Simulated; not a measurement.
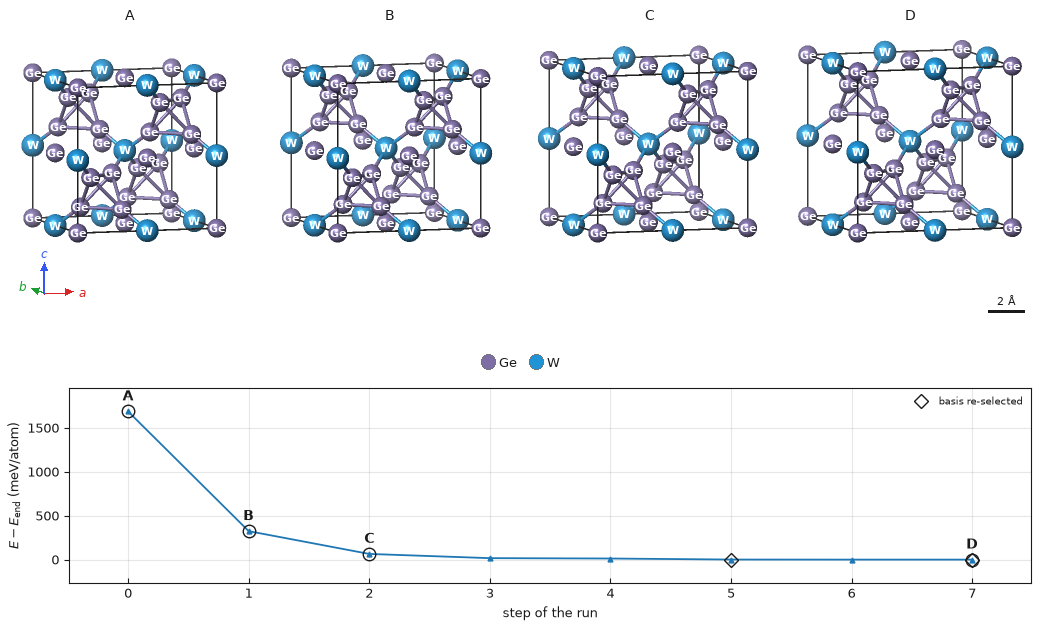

Frames of a relaxation of a crystal of Ge5W (a generated structure, set up in F-43m) (coarse preliminary run), marked on the history of the run. A ball-and-stick model of the conventional cell (4 times the calculation's cell), seen slightly off an axis. Lengths and directions refer to the drawn axes.

The calculation used DFT PBE, scalar-relativistic, plane waves, PAW. (plane-wave cutoff 420 eV; k-point mesh 4 × 4 × 4; occupations gaussian; smearing width 0.1 eV; no spin polarisation; cell and atoms relaxed; force threshold 0.04 eV/Å; at most 70 steps)

> What happens along the run?

The largest moves relative to the cell, 0.22 Å, are those of Ge atoms. W stays in place. The drawn cell changes as follows: a = b = c 8.216 → 9.132 Å (+11.2 %); the volume changes by +37.3 %. Near-neighbour distances that change, for instance: Ge–W 1.944 → 2.381 Å, Ge–Ge 2.634 → 2.570 Å. The space group stays F-43m (No. 216). After 5 accepted moves (7 points after the start) the energy has fallen by 1687 meV per atom. The largest force component goes from 8.6 to 0.011 eV/Å. Pressure: 47.20 GPa at the start and 0.05 GPa at the end. The SCF was repeated twice at an unchanged geometry on a basis and grid sized afresh for the cell, which shifted the energy by 11.8 meV per atom at most. Energy changes below include the shifts from bases selected anew. From step 0 to 1: Ge atoms move most (0.20 Å), volume +9.0 %, energy −1363 meV per atom. From step 1 to 2: Ge atoms move most (0.03 Å), volume +14.9 %, energy −259 meV per atom. From step 2 to 7: Ge atoms move most (0.03 Å), volume +9.7 %, energy −64.8 meV per atom.

```tsv
step	E − E(0), meV/atom	largest force component, eV/Å	pressure, GPa	volume, Å³/atom	note
0	0.00	8.6440	47.20	23.104	
1	-1362.91	0.3981	19.35	25.184	
2	-1622.38	0.7592	5.83	28.935	
3	-1670.38	0.2603	1.34	30.703	
4	-1674.53	0.0176	-0.14	31.376	
5	-1686.38	0.0123	0.62	31.376	same geometry, new basis
6	-1687.08	0.0110	0.06	31.732	
7	-1687.13	0.0113	0.05	31.732	same geometry, new basis
```

Cost: the PBE cell relaxation behind this (6 atoms in its input) took 46 s of wall time on one thread of Intel Xeon at 2.7 GHz, with a peak memory of 0.46 GiB. The command was `dft run input.yaml --threads 1 --pin off --max-ram 2560MiB --backend cpu --events-out ev --progress --plain --runs-dir out`. The host was shared with other jobs. The program was a development build.
